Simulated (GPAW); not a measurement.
# Work function of 1T-SiS2 monolayer at several levels, part 2 of 2

Aim: the work function of both faces of 1T-SiS2 monolayer, and its spread over functionals and bases. Where a layer proves gapped, the work function hangs on where the smearing puts the Fermi level, and the band edges take its place.

GPAW 26.7.0; GPAW, PAW setups; layer in a repeated cell with vacuum, relaxation of atoms and in-plane cell (the session's first sound run).

So far, upper work function (eV): step 3 (plane waves, PBE) 5.76; step 5 (self-consistent run: xc = "vdW-DF2", GPAW, PAW setups, GPAW) 6.12; step 6 (OptPBE vdW: xc = "optPBE-vdW", GPAW, PAW setups, GPAW) 5.96; step 7 (self-consistent run: xc = "revPBE") 5.65; step 8 (self-consistent run: xc = "LDA") 6.02.

## Step 9: Real-space grid: mode = "fd"

Level of this step: GPAW, PAW setups; slab in vacuum (GPAW).

A real-space grid is a second complete basis, so it checks the plane-wave result.

File run.py:

```python
import json
import numpy as np
from ase import Atoms
from gpaw import GPAW

slab = Atoms(
    ['S', 'Si', 'S'],
    positions=[
        [1.65126, 0.95336, 8.00000],
        [-0.00000, -0.00000, 9.32675],
        [-0.00000, 1.90672, 10.65349]],
    cell=[[3.30252, -0.0, 0.0], [-1.65126, 2.86006, 0.0], [0.0, 0.0, 18.6535]],
    pbc=[True, True, False])

slab.calc = GPAW(mode='fd', h=0.18, xc='PBE', kpts={'size': (12, 12, 1), 'gamma': True},
                 occupations={'name': 'fermi-dirac', 'width': 0.05}, nbands='200%',
                 convergence={'density': 1e-05}, maxiter=200,
                 poissonsolver={'dipolelayer': 'xy'},
                 symmetry={'tolerance': 1e-3}, txt='slab.txt')
result = {}
energy = slab.get_potential_energy()
fermi = slab.calc.get_fermi_level()
v = slab.calc.get_electrostatic_potential().mean((0, 1)) - fermi
n = slab.calc.get_pseudo_density().mean((0, 1))
L = slab.cell[2, 2]
z = np.arange(len(v)) * L / len(v)
low, high = slab.positions[:, 2].min(), slab.positions[:, 2].max()
below, above = np.interp([low - 5.8, high + 5.8], z, v)
slopes = [np.interp(x, z, np.gradient(v, z)) for x in (low - 5.8, high + 5.8)]
eps = np.array([[slab.calc.get_eigenvalues(k, s) for k in range(len(slab.calc.get_ibz_k_points()))]
                for s in range(slab.calc.get_number_of_spins())]) - fermi
top, bottom = eps[eps < 0].max(), eps[eps > 0].min()
dipole = slab.get_dipole_moment()[2]
print(f'energy {energy:.4f} eV, Fermi level {fermi:.4f} eV, dipole {dipole:.5f} e A')
print(f'potential 5.8 A off the faces, from the Fermi level: lower {below:.4f} eV, upper {above:.4f} eV')
print(f'slope of the potential there: lower {slopes[0]:.5f}, upper {slopes[1]:.5f} eV/A')
print(f'nearest levels on the mesh: {top:.4f} and {bottom:.4f} eV')
print('magnetic moment', round(slab.get_magnetic_moment(), 3))
result.update(energy=energy, fermi=fermi, dipole=dipole, below=below, above=above, slopes=slopes, edges=[top, bottom],
              z=z.tolist(), v=v.tolist(), n=n.tolist(), positions=slab.positions.tolist(),
              forces=slab.get_forces(apply_constraint=False).tolist(), moments=slab.get_magnetic_moments().tolist())
json.dump(result, open('result.json', 'w'))
```

Launch:

```sh
$ OMP_NUM_THREADS=1 OPENBLAS_NUM_THREADS=1 python run.py
```

What it wrote:

```text
energy -15.1450 eV, Fermi level -5.7562 eV, dipole -0.00006 e A
potential 5.8 A off the faces, from the Fermi level: lower 5.7556 eV, upper 5.7568 eV
slope of the potential there: lower -0.00000, upper 0.00000 eV/A
nearest levels on the mesh: -0.7227 and 0.6722 eV
magnetic moment 0.0
```

Elapsed: 59 s, on 1 thread of Arm Neoverse V1, shared host; peak memory 0.35 GiB.

Numbers from this step:

```
dipole along the normal                    : -6.42e-5 e·Å
levels nearest the Fermi level on the mesh : -0.7227, 0.6722 eV from the Fermi level
upper work function                        : 5.757 eV
lower work function                        : 5.756 eV
upper ionisation energy                    : 6.480 eV
```

The highest filled level lies 0.723 eV under the Fermi level, so the ionisation energy from the upper face is 5.757 + 0.723 = 6.480 eV, against 6.481 eV in the base run.

## Step 10: Atomic orbitals: mode = "lcao"

Atom-centred orbitals end a few angstrom from the surface, which tests how much the density's tail matters.

run.py, as its differences from that of step 9:

```diff
@@ -14,4 +14,4 @@
 
-slab.calc = GPAW(mode='fd', h=0.18, xc='PBE', kpts={'size': (12, 12, 1), 'gamma': True},
-                 occupations={'name': 'fermi-dirac', 'width': 0.05}, nbands='200%',
+slab.calc = GPAW(mode='lcao', basis='dzp', h=0.18, xc='PBE', kpts={'size': (12, 12, 1), 'gamma': True},
+                 occupations={'name': 'fermi-dirac', 'width': 0.05}, nbands='120%',
                  convergence={'density': 1e-05}, maxiter=200,
```

What it wrote:

```text
energy -14.5448 eV, Fermi level -5.5212 eV, dipole -0.00006 e A
potential 5.8 A off the faces, from the Fermi level: lower 5.5206 eV, upper 5.5218 eV
slope of the potential there: lower 0.00000, upper 0.00000 eV/A
nearest levels on the mesh: -0.7599 and 0.7108 eV
magnetic moment 0.0
```

It took 33 s on 1 thread; peak memory 0.21 GiB.

This step gave:

```
levels nearest the Fermi level on the mesh : -0.7599, 0.7108 eV from the Fermi level
upper work function                        : 5.522 eV
lower work function                        : 5.521 eV
upper ionisation energy                    : 6.282 eV
```

The highest filled level lies 0.760 eV under the Fermi level, so the ionisation energy from the upper face is 5.522 + 0.760 = 6.282 eV, against 6.481 eV in the base run.

## Step 11: All levels side by side

Times are for 1 thread of Arm Neoverse V1, shared host. The series side by side:

```tsv
no.	run	upper ionisation energy (eV)	time	memory (GiB)
1	pw	6.481	16 s	0.18
2	RPBE	6.407	16 s	0.18
3	vdW DF2	6.900	25 s	0.3
4	optPBE vdW	6.728	24 s	0.3
5	revPBE	6.401	16 s	0.18
6	LDA	6.676	16 s	0.17
7	fd	6.480	59 s	0.35
8	lcao	6.282	33 s	0.21
```

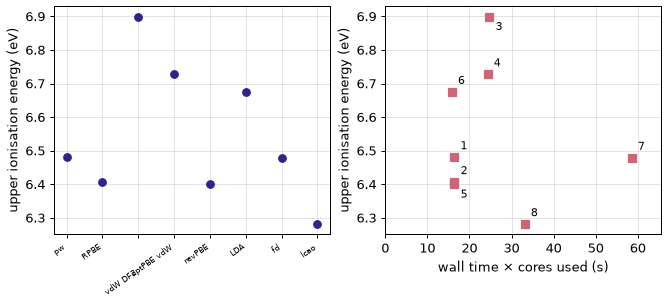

The series as plots; the last panel sets the first result against cost, with the runs numbered as in the table.

## Step 12: Side by side

Results and costs are gathered.

This step: comparison of work functions, dipole and cost (GPAW 26.7.0).

Ladder, by row:

```tsv
step	code	work function, upper (eV)	work function, lower (eV)	dipole (e Å)	wall time (s)	peak memory (GiB)	threads
pw	GPAW	5.758	5.757	-7.34e-5	16.38	0.18	1
RPBE	GPAW	5.643	5.641	-7.33e-5	16.43	0.18	1
vdW-DF2	GPAW	6.124	6.122	-7.34e-5	24.72	0.3	1
optPBE-vdW	GPAW	5.961	5.96	-7.34e-5	24.3	0.3	1
revPBE	GPAW	5.645	5.644	-7.34e-5	16.43	0.18	1
LDA	GPAW	6.024	6.022	-7.35e-5	15.79	0.17	1
fd	GPAW	5.757	5.756	-6.42e-5	58.53	0.35	1
lcao	GPAW	5.522	5.521	-6.42e-5	33.11	0.21	1
```

## Step 13: Summary of results

```json
{
 "work function, both faces (Fermi level placed in the gap by the smearing)": "5.76 eV",
 "ionisation energy from the upper face (highest filled level on the mesh)": "6.48 eV",
 "electron affinity from the upper face (lowest empty Kohn-Sham level on the mesh)": "5.09 eV",
 "dipole along the normal": "-7.3e-5 e Å, near the numerical noise"
}
```

With plane waves and PBE the ionisation energy from the upper face is 6.48 eV and the Kohn-Sham electron affinity 5.09 eV. The levels nearest the Fermi level on the mesh lie 1.40 eV apart, so the slab is gapped there: the smearing puts the Fermi level inside the gap, and from either face the ionisation energy is the work function plus 0.72 eV. Both are Kohn-Sham levels on the mesh, and semilocal gaps are too small, so the affinity tends to come out too large and the ionisation energy too small. Work functions of a gapped slab move with the place of the Fermi level in the gap; over the runs without a planted fault the highest filled level on the mesh lies 6.28 (lcao) to 6.90 eV (vdW-DF2) under the upper vacuum level. The layer's cell and atoms come from the relaxation; spin-orbit coupling and temperature are left out.

[Logs are printed without paths, hosts, clocks, repeated set-up lines and the standing remarks that a program may print on its own settings, such as how far it seeks lower states.]

[Hosts, paths, dates, database ids (printed as entryN), source tags and the programs' standing remarks are cut or masked in the printed files.]
